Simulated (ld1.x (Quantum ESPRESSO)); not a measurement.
# F: generating and testing a PAW potential

Task: generate the file, and judge it by its errors in other configurations, its logarithmic derivatives, its ghosts and its cutoff.

Program: ld1.x (Quantum ESPRESSO) 7.5. Reference atom: PBEsol, scalar-relativistic, spherical and spin-unpolarised. All values are calculated.

### 1 The design

Typed settings, in words:

| Property | Result |
| --- | --- |
| element | fluorine (F, Z = 9) |
| type | PAW |
| frozen core | [He] |
| valence charge | 7 |
| reference configuration | 2s2 2p5 |
| partial waves | 2s (bound): rcut 0.60, rcutus 0.75 bohr; 2s channel at -0.95 Ry: rcut 0.60, rcutus 0.75 bohr; 2p (bound): rcut 0.65, rcutus 0.85 bohr; 2p channel at 0.45 Ry: rcut 0.65, rcutus 0.85 bohr; 3d channel at -0.1 Ry: rcut 0.75, rcutus 0.90 bohr; 3d channel at 1.15 Ry: rcut 0.75, rcutus 0.90 bohr |
| local potential | all-electron potential smoothed inside 0.60 bohr (lloc = -1) |
| core correction | Bessel-smoothed model core inside 0.50 bohr |
| augmentation charge | BESSEL, radius 0.65 bohr |

The nodes and maxima of the atom's own shells, from an earlier all-electron run, set the scale for the radii.

All-electron outer shells of the reference configuration (PBEsol, scalar-relativistic, ld1.x):

```csv
shell,level (eV),outermost node (bohr),outermost maximum (bohr)
1s,-661.16,–,0.11
2s,-29.72,0.24,0.76
2p,-11.05,–,0.71
```

### 2 The generation run

Contents of F.in:

```
 &input
   title='F', zed=9., rel=1, dft='PBESOL', iswitch=3,
   config='[He] 2s2 2p5 3d-2',
   nld=3, rlderiv=1.00, eminld=-4.0, emaxld=5.0, deld=0.02
 /
 &inputp
   pseudotype=3, lpaw=.true., tm=.true., lloc=-1, rcloc=0.60,
   nlcc=.true., new_core_ps=.true., rcore=0.50,
   which_augfun='BESSEL', rmatch_augfun=0.65,
   file_pseudopw='F.UPF', file_wfcaegen='ae.wfc', file_wfcncgen='nc.wfc', file_beta='beta', file_chi='chi', file_wfcusgen='us.wfc'
 /
6
2S  1  0   2.00   0.00  0.60  0.75  0.0
2S  1  0   0.00  -0.95  0.60  0.75  0.0
2P  2  1   5.00   0.00  0.65  0.85  0.0
2P  2  1   0.00   0.45  0.65  0.85  0.0
3D  3  2  -2.00  -0.10  0.75  0.90  0.0
3D  3  2  -2.00   1.15  0.75  0.90  0.0
 &test
   configts(1)='2s2 2p5'
 /
```

The run is started by

```console
$ ld1.x < F.in > F.out
```

The output, F.out (without the banner and most projector matrices):

```text
     Program LD1 v.7.5
     --------------------------- All-electron run ----------------------------

     F
     scalar relativistic calculation

     atomic number is  9.00
     dft =PBESOL   lsd =0 sic =0 latt =0  beta=0.20 tr2=1.0E-14
     Exchange-correlation= PBESOL
                           (   1   4  10   8   0   0   0)
     mesh =1105 r(mesh) =  99.76081 a.u. xmin = -7.00 dx = 0.01250
     1 Ry =  13.60569312 eV, c = 137.03599908

     n l     nl                  e(Ry)          e(Ha)          e(eV)
     1 0     1S 1( 2.00)       -48.5945       -24.2973      -661.1624
     2 0     2S 1( 2.00)        -2.1844        -1.0922       -29.7204
     2 1     2P 1( 5.00)        -0.8123        -0.4061       -11.0517

     final scf error:  4.9E-15 reached in  22 iterations

     Etot =    -198.896219 Ry,     -99.448109 Ha,   -2706.120913 eV

     Ekin =     198.653027 Ry,      99.326514 Ha,    2702.812129 eV
     Encl =    -476.966171 Ry,    -238.483086 Ha,   -6489.455357 eV
     Eh   =      99.223089 Ry,      49.611545 Ha,    1349.998902 eV
     Exc  =     -19.806164 Ry,      -9.903082 Ha,    -269.476588 eV

     normalization and overlap integrals

     s(1S/1S) =  1.000000  <r> =   0.1767  <r2> =    0.0421  r(max) =   0.1139
     s(2S/2S) =  1.000000  <r> =   1.0060  <r2> =    1.2343  r(max) =   0.7617
     s(2P/2P) =  1.000000  <r> =   1.1047  <r2> =    1.6352  r(max) =   0.7066

     ------------------------ End of All-electron run ------------------------

     --------------------- Generating PAW atomic setup --------------------

      Generating local potential from pseudized AE potential:
      Matching radius rcloc =   0.6000

      Local pseudo, rcloc= 0.593 Estimated cut-off energy=    67.96 Ry

      Computing core charge for nlcc:

       r > 0.50 : true rho core
      Core charge pseudized with two Bessel functions
      Integrated core pseudo-charge :   0.46
      Wfc-us  2S rcutus= 0.743  Estimated cut-off energy=    79.93 Ry
      Wfc-us  2S rcutus= 0.743  Estimated cut-off energy=    82.01 Ry
      Wfc-us  2P rcutus= 0.842  Estimated cut-off energy=   107.05 Ry
      Wfc-us  2P rcutus= 0.842  Estimated cut-off energy=   110.69 Ry
      Wfc-us  3D rcutus= 0.907  Estimated cut-off energy=   123.05 Ry
      Wfc-us  3D rcutus= 0.907  Estimated cut-off energy=   124.10 Ry

     Required augmentation: BESSEL   radius:    0.650000
     Suggested rho cutoff for augmentation: 231.01 Ry

     Estimated PAW energy =  -58.468206 Ryd

     The PAW screened D coefficients
     3.18370     2.90447     0.00000     0.00000     0.00000     0.00000
     2.90447     2.64989     0.00000     0.00000     0.00000     0.00000
     0.00000     0.00000    -0.53842    -0.42646     0.00000     0.00000
     0.00000     0.00000    -0.42646    -0.33448     0.00000     0.00000
     0.00000     0.00000     0.00000     0.00000    -0.01380    -0.01633
     0.00000     0.00000     0.00000     0.00000    -0.01633    -0.01866

     The PAW descreened D coefficients (US)
     1.94722     1.76373     0.00000     0.00000     0.00000     0.00000
     1.76373     1.59757     0.00000     0.00000     0.00000     0.00000
     0.00000     0.00000     0.51340     0.47491     0.00000     0.00000
     0.00000     0.00000     0.47491     0.43612     0.00000     0.00000
     0.00000     0.00000     0.00000     0.00000    -0.09235    -0.09239
     0.00000     0.00000     0.00000     0.00000    -0.09239    -0.09198

     ------------------- End of pseudopotential generation -------------------

     [... the all-electron block is printed once more ...]


     Computing logarithmic derivative in   0.99655
     Computing logarithmic derivative in   0.99655
     Computing the partial wave expansion
     R is outside the sphere for l=    0 j= 0.00
     R is outside the sphere for l=    0 j= 0.00
     R is outside the sphere for l=    1 j= 0.00
     R is outside the sphere for l=    1 j= 0.00
     R is outside the sphere for l=    2 j= 0.00
     R is outside the sphere for l=    2 j= 0.00

     ---------------------- Testing the pseudopotential ----------------------

     F
     scalar relativistic calculation

     atomic number is  9.00   valence charge is  7.00
     dft = SLA  PW   PSX  PSC   lsd =0 sic =0 latt =0  beta=0.20 tr2=1.0E-14
     mesh =1105 r(mesh) =  99.76081 xmin = -7.00 dx = 0.01250

     n l     nl             e AE (Ry)        e PS (Ry)    De AE-PS (Ry)
     1 0     2S   1( 2.00)       -2.18441       -2.18447        0.00006
     2 1     2P   1( 5.00)       -0.81228       -0.81230        0.00002

     eps = 5.9E-16  iter =  4

     Etot =    -198.896219 Ry,     -99.448109 Ha,   -2706.120913 eV
     Etotps =   -58.468407 Ry,     -29.234204 Ha,    -795.503209 eV

     Ekin =      50.294281 Ry,      25.147140 Ha,     684.288549 eV
     Encl =    -131.371406 Ry,     -65.685703 Ha,   -1787.399032 eV
     Ehrt =      42.414878 Ry,      21.207439 Ha,     577.083808 eV
     Ecxc =     -19.806160 Ry,      -9.903080 Ha,    -269.476534 eV
     (Ecc =      -0.897057 Ry,      -0.448528 Ha,     -12.205077 eV)

     ---------------------- End of pseudopotential test ----------------------
```

It took 1.2 s on 1 thread of Neoverse-V1, shared host. (Generation and the later configuration tests together.)

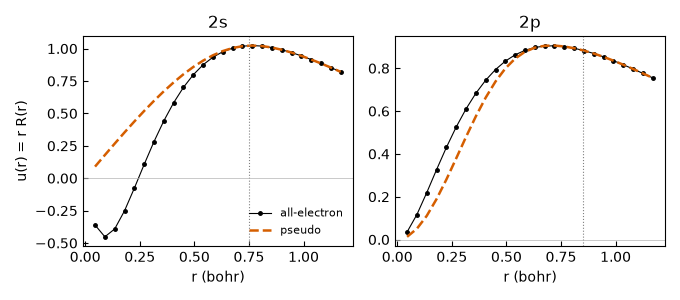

All-electron and pseudo partial waves (2s, 2p), with the matching radii dotted. The curves join 26 sampled radii.

### 3 Configuration tests

Contents of F.test.in:

```
 &input
   title='F', zed=9., rel=1, dft='PBESOL', iswitch=2,
   config='[He] 2s2 2p5 3d-2'
 /
 &test
   file_pseudo='F.UPF', nconf=8,
   configts(1)='2s2 2p5',
   configts(2)='2s2 2p4',
   configts(3)='2s2 2p3',
   configts(4)='2s2 2p2',
   configts(5)='2s2 2p1',
   configts(6)='2s1 2p5',
   configts(7)='2s1 2p6',
   configts(8)='2s2 2p4.5'
 /
```

The run is started by

```console
$ ld1.x < F.test.in > F.test.out
```

F.test.out, the pseudopotential blocks:

```text
     ---------------------- Testing the pseudopotential ----------------------

     F
     scalar relativistic calculation

     atomic number is  9.00   valence charge is  7.00
     dft =SLA  PW   PSX  PSC   lsd =0 sic =0 latt =0  beta=0.20 tr2=1.0E-14
     mesh =1105 r(mesh) =  99.76081 xmin = -7.00 dx = 0.01250

     n l     nl             e AE (Ry)        e PS (Ry)    De AE-PS (Ry)
     1 0     2S   1( 2.00)       -2.18441       -2.18447        0.00006
     2 1     2P   1( 5.00)       -0.81228       -0.81230        0.00002

     eps = 5.9E-16  iter =  4

     Etot =    -198.896219 Ry,     -99.448109 Ha,   -2706.120914 eV
     Etotps =   -58.468407 Ry,     -29.234204 Ha,    -795.503210 eV

     Ekin =      50.294281 Ry,      25.147140 Ha,     684.288549 eV
     Encl =    -131.371406 Ry,     -65.685703 Ha,   -1787.399032 eV
     Ehrt =      42.414878 Ry,      21.207439 Ha,     577.083808 eV
     Ecxc =     -19.806160 Ry,      -9.903080 Ha,    -269.476534 eV
     (Ecc =      -0.897057 Ry,      -0.448528 Ha,     -12.205077 eV)

     ---------------------- End of pseudopotential test ----------------------

     ---------------------- Testing the pseudopotential ----------------------

     F
     scalar relativistic calculation

     atomic number is  9.00   valence charge is  7.00
     dft =SLA  PW   PSX  PSC   lsd =0 sic =0 latt =0  beta=0.20 tr2=1.0E-14
     mesh =1105 r(mesh) =  99.76081 xmin = -7.00 dx = 0.01250

     n l     nl             e AE (Ry)        e PS (Ry)    De AE-PS (Ry)
     1 0     2S   1( 2.00)       -3.46782       -3.46787        0.00005
     2 1     2P   1( 4.00)       -2.07413       -2.07413       -0.00000

     eps = 4.9E-15  iter = 10

     Etot =    -197.476466 Ry,     -98.738233 Ha,   -2686.804198 eV
     Etotps =   -57.048564 Ry,     -28.524282 Ha,    -776.185258 eV
     dEtot_ae =       1.419752 Ry
     dEtot_ps =       1.419843 Ry,   Delta E=      -0.000091 Ry

     Ekin =      48.917925 Ry,      24.458963 Ha,     665.562276 eV
     Encl =    -121.047162 Ry,     -60.523581 Ha,   -1646.930543 eV
     Ehrt =      33.879923 Ry,      16.939961 Ha,     460.959835 eV
     Ecxc =     -18.799250 Ry,      -9.399625 Ha,    -255.776825 eV
     (Ecc =      -0.897057 Ry,      -0.448528 Ha,     -12.205077 eV)

     ---------------------- End of pseudopotential test ----------------------

     ---------------------- Testing the pseudopotential ----------------------

     F
     scalar relativistic calculation

     atomic number is  9.00   valence charge is  7.00
     dft =SLA  PW   PSX  PSC   lsd =0 sic =0 latt =0  beta=0.20 tr2=1.0E-14
     mesh =1105 r(mesh) =  99.76081 xmin = -7.00 dx = 0.01250

     n l     nl             e AE (Ry)        e PS (Ry)    De AE-PS (Ry)
     1 0     2S   1( 2.00)       -4.97983       -4.98000        0.00017
     2 1     2P   1( 3.00)       -3.59242       -3.59248        0.00006

     eps = 1.7E-16  iter =  9

     Etot =    -194.663071 Ry,     -97.331535 Ha,   -2648.526005 eV
     Etotps =   -54.235036 Ry,     -27.117518 Ha,    -737.905253 eV
     dEtot_ae =       4.233148 Ry
     dEtot_ps =       4.233372 Ry,   Delta E=      -0.000224 Ry

     Ekin =      46.103075 Ry,      23.051538 Ha,     627.264291 eV
     Encl =    -107.963115 Ry,     -53.981558 Ha,   -1468.913014 eV
     Ehrt =      25.186856 Ry,      12.593428 Ha,     342.684635 eV
     Ecxc =     -17.561852 Ry,      -8.780926 Ha,    -238.941164 eV
     (Ecc =      -0.897057 Ry,      -0.448528 Ha,     -12.205077 eV)

     ---------------------- End of pseudopotential test ----------------------

     ---------------------- Testing the pseudopotential ----------------------

     F
     scalar relativistic calculation

     atomic number is  9.00   valence charge is  7.00
     dft =SLA  PW   PSX  PSC   lsd =0 sic =0 latt =0  beta=0.20 tr2=1.0E-14
     mesh =1105 r(mesh) =  99.76081 xmin = -7.00 dx = 0.01250

     n l     nl             e AE (Ry)        e PS (Ry)    De AE-PS (Ry)
     1 0     2S   1( 2.00)       -6.68351       -6.68417        0.00066
     2 1     2P   1( 2.00)       -5.33500       -5.33530        0.00030

     eps = 1.1E-16  iter =  7

     Etot =    -190.217225 Ry,     -95.108612 Ha,   -2588.037187 eV
     Etotps =   -49.788869 Ry,     -24.894434 Ha,    -677.412069 eV
     dEtot_ae =       8.678994 Ry
     dEtot_ps =       8.679539 Ry,   Delta E=      -0.000545 Ry

     Ekin =      41.599520 Ry,      20.799760 Ha,     565.990296 eV
     Encl =     -92.263075 Ry,     -46.131537 Ha,   -1255.303083 eV
     Ehrt =      17.028256 Ry,       8.514128 Ha,     231.681228 eV
     Ecxc =     -16.153570 Ry,      -8.076785 Ha,    -219.780511 eV
     (Ecc =      -0.897057 Ry,      -0.448528 Ha,     -12.205077 eV)

     ---------------------- End of pseudopotential test ----------------------

     ---------------------- Testing the pseudopotential ----------------------

     F
     scalar relativistic calculation

     atomic number is  9.00   valence charge is  7.00
     dft =SLA  PW   PSX  PSC   lsd =0 sic =0 latt =0  beta=0.20 tr2=1.0E-14
     mesh =1105 r(mesh) =  99.76081 xmin = -7.00 dx = 0.01250

     n l     nl             e AE (Ry)        e PS (Ry)    De AE-PS (Ry)
     1 0     2S   1( 2.00)       -8.55411       -8.55564        0.00153
     2 1     2P   1( 1.00)       -7.27887       -7.27914        0.00028

     eps = 8.5E-16  iter =  7

     Etot =    -183.926283 Ry,     -91.963141 Ha,   -2502.444558 eV
     Etotps =   -43.497379 Ry,     -21.748690 Ha,    -591.811993 eV
     dEtot_ae =      14.969936 Ry
     dEtot_ps =      14.971028 Ry,   Delta E=      -0.001092 Ry

     Ekin =      35.201657 Ry,      17.600829 Ha,     478.942945 eV
     Encl =     -74.031783 Ry,     -37.015891 Ha,   -1007.253717 eV
     Ehrt =       9.962754 Ry,       4.981377 Ha,     135.550169 eV
     Ecxc =     -14.630007 Ry,      -7.315004 Ha,    -199.051389 eV
     (Ecc =      -0.897057 Ry,      -0.448528 Ha,     -12.205077 eV)

     ---------------------- End of pseudopotential test ----------------------

     ---------------------- Testing the pseudopotential ----------------------

     F
     scalar relativistic calculation

     atomic number is  9.00   valence charge is  7.00
     dft =SLA  PW   PSX  PSC   lsd =0 sic =0 latt =0  beta=0.20 tr2=1.0E-14
     mesh =1105 r(mesh) =  99.76081 xmin = -7.00 dx = 0.01250

     n l     nl             e AE (Ry)        e PS (Ry)    De AE-PS (Ry)
     1 0     2S   1( 1.00)       -3.48092       -3.48103        0.00010
     2 1     2P   1( 5.00)       -2.08348       -2.08352        0.00003

     eps = 9.2E-15  iter =  9

     Etot =    -196.080875 Ry,     -98.040438 Ha,   -2667.816217 eV
     Etotps =   -55.652916 Ry,     -27.826458 Ha,    -757.196494 eV
     dEtot_ae =       2.815343 Ry
     dEtot_ps =       2.815492 Ry,   Delta E=      -0.000148 Ry

     Ekin =      47.394684 Ry,      23.697342 Ha,     644.837524 eV
     Encl =    -118.179136 Ry,     -59.089568 Ha,   -1607.909064 eV
     Ehrt =      33.804891 Ry,      16.902445 Ha,     459.938970 eV
     Ecxc =     -18.673354 Ry,      -9.336677 Ha,    -254.063924 eV
     (Ecc =      -0.897057 Ry,      -0.448528 Ha,     -12.205077 eV)

     ---------------------- End of pseudopotential test ----------------------

     ---------------------- Testing the pseudopotential ----------------------

     F
     scalar relativistic calculation

     atomic number is  9.00   valence charge is  7.00
     dft =SLA  PW   PSX  PSC   lsd =0 sic =0 latt =0  beta=0.20 tr2=1.0E-14
     mesh =1105 r(mesh) =  99.76081 xmin = -7.00 dx = 0.01250

     n l     nl             e AE (Ry)        e PS (Ry)    De AE-PS (Ry)
     1 0     2S   1( 1.00)       -2.22012       -2.22020        0.00008
     2 1     2P   1( 6.00)       -0.84401       -0.84404        0.00002

     eps = 1.3E-15  iter =  9

     Etot =    -197.522087 Ry,     -98.761043 Ha,   -2687.424895 eV
     Etotps =   -57.094225 Ry,     -28.547113 Ha,    -776.806510 eV
     dEtot_ae =       1.374132 Ry
     dEtot_ps =       1.374182 Ry,   Delta E=      -0.000050 Ry

     Ekin =      48.801934 Ry,      24.400967 Ha,     663.984132 eV
     Encl =    -128.405232 Ry,     -64.202616 Ha,   -1747.042184 eV
     Ehrt =      42.166959 Ry,      21.083479 Ha,     573.710703 eV
     Ecxc =     -19.657886 Ry,      -9.828943 Ha,    -267.459161 eV
     (Ecc =      -0.897057 Ry,      -0.448528 Ha,     -12.205077 eV)

     ---------------------- End of pseudopotential test ----------------------

     ---------------------- Testing the pseudopotential ----------------------

     F
     scalar relativistic calculation

     atomic number is  9.00   valence charge is  7.00
     dft =SLA  PW   PSX  PSC   lsd =0 sic =0 latt =0  beta=0.20 tr2=1.0E-14
     mesh =1105 r(mesh) =  99.76081 xmin = -7.00 dx = 0.01250

     n l     nl             e AE (Ry)        e PS (Ry)    De AE-PS (Ry)
     1 0     2S   1( 2.00)       -2.79410       -2.79415        0.00005
     2 1     2P   1( 4.50)       -1.40819       -1.40819        0.00000

     eps = 7.0E-15  iter = 11

     Etot =    -198.344238 Ry,     -99.172119 Ha,   -2698.610838 eV
     Etotps =   -57.916383 Ry,     -28.958191 Ha,    -787.992530 eV
     dEtot_ae =       0.551980 Ry
     dEtot_ps =       0.552025 Ry,   Delta E=      -0.000044 Ry

     Ekin =      49.768330 Ry,      24.884165 Ha,     677.132631 eV
     Encl =    -126.569523 Ry,     -63.284762 Ha,   -1722.066094 eV
     Ehrt =      38.220863 Ry,      19.110431 Ha,     520.021329 eV
     Ecxc =     -19.336052 Ry,      -9.668026 Ha,    -263.080396 eV
     (Ecc =      -0.897057 Ry,      -0.448528 Ha,     -12.205077 eV)

     ---------------------- End of pseudopotential test ----------------------
```

The tests as a table, with energies relative to 2s2 2p5.

| valence configuration | charge | ΔE all-electron (eV) | error AE − PS (meV) |
| --- | --- | --- | --- |
| 2s2 2p4 | +1 | 19.317 | -1.2 |
| 2s2 2p3 | +2 | 57.595 | -3.0 |
| 2s2 2p2 | +3 | 118.084 | -7.4 |
| 2s2 2p1 | +4 | 203.676 | -15 |
| 2s1 2p5 | +1 | 38.305 | -2.0 |
| 2s1 2p6 | 0 | 18.696 | -0.7 |
| 2s2 2p4.5 | +0.5 | 7.510 | -0.6 |

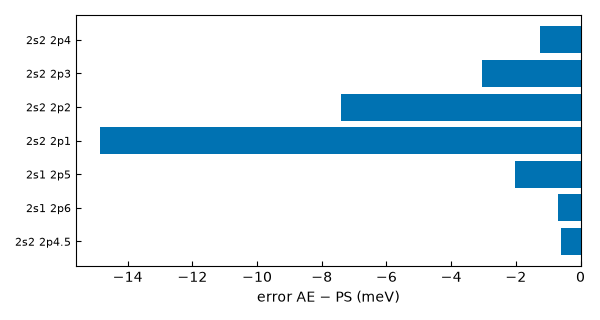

Error of the potential in each test configuration.

### 4 Logarithmic derivatives

Taken from the files of the generation run. The phase is arctan(r·u′/u) with u = r·R, unwrapped, with energies in Ry. A pole is an energy at which the radial function vanishes at the test radius. The pseudo phase is shifted by a multiple of π to meet the all-electron one at the reference energy. Levels narrower than the energy grid can be missing from the poles. Left out: d, where the overlap operator is not positive , so their phases aren't trusted. The last column is the largest difference on the grid between −1 and +1 Ry.

| channel | radius (bohr) | reference (Ry) | poles AE | poles PS | window around the reference with phases within 0.05 rad (Ry) | largest difference near zero (rad) |
| --- | --- | --- | --- | --- | --- | --- |
| s | 1.00 | -2.18 | none | none | the whole range | 0.000 |
| p | 1.00 | -0.81 | 4.54 | 4.54 | the whole range | 0.000 |

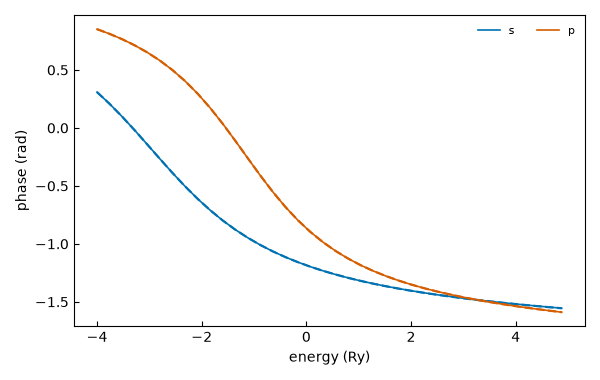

Phases by channel: all-electron solid, pseudo dashed.

### 5 Plane-wave convergence, by spherical Bessel functions

A separate test, outside the generator: the pseudo-atom's Hamiltonian at the reference potential is diagonalised in spherical Bessel functions j_l(qr) that vanish at 20 bohr, with q² up to the cutoff.

No cutoffs are read. The overlap operator is not positive in d (lowest eigenvalue -133.567), so the test is not defined there. The ghost test is not conclusive.

### 6 Summary of results

```
                                                quantity                 value
                                                 cutoffs        not determined
                                            bound ghosts        not determined
                            largest test error (AE − PS)  -15 meV, for 2s2 2p1
largest phase difference near zero energy, channels read             0.000 rad
         lowest eigenvalue of the overlap (Bessel basis)          -133.567 (d)
```

What this shows: The overlap operator is not positive definite in d, so a plane-wave run would break down once the basis is large enough. The worst unpolarised test, 2s2 2p1, is off by 15 meV on 203.7 eV; by total energies transferability rates as good. No cutoffs are read. Ghosts could not be judged. Near zero energy the phases of the channels with partial waves that could be evaluated agree within 0.001 rad. These are tests on the free atom; a crystal test is still owed.
